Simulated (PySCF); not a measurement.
```xyz
5
charge 0, multiplicity 1
Cl   -1.2577    1.3225    0.2578
C    -0.2659   -0.1048   -0.0841
Cl   -1.1555   -1.2768   -1.1327
Cl    1.3340    0.4092   -0.6294
H    -0.0265   -0.5706    0.9423
```

Geometry: a frame of a GFN2-xTB molecular-dynamics simulation, not a minimum.

What structure does this define?

Formula CHCl3. Its SMILES string is `ClC(Cl)Cl`. Among its groups: C–Cl bond. Coordination: 1 C tetrahedral.

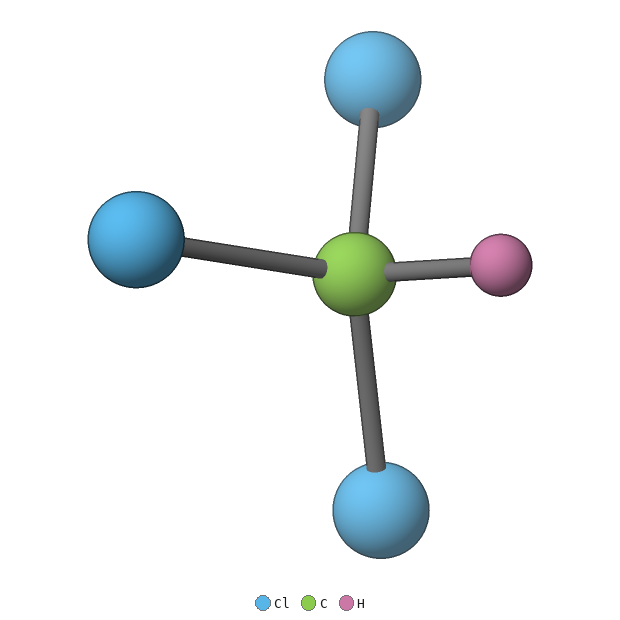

The TDDFT PBE0/def2-SVPD run behind this (5 atoms in its input) took 7.2 s of wall time on one thread of Arm Neoverse N1, with a peak memory of 0.45 GiB. The host was shared with other jobs, which can slow a run.
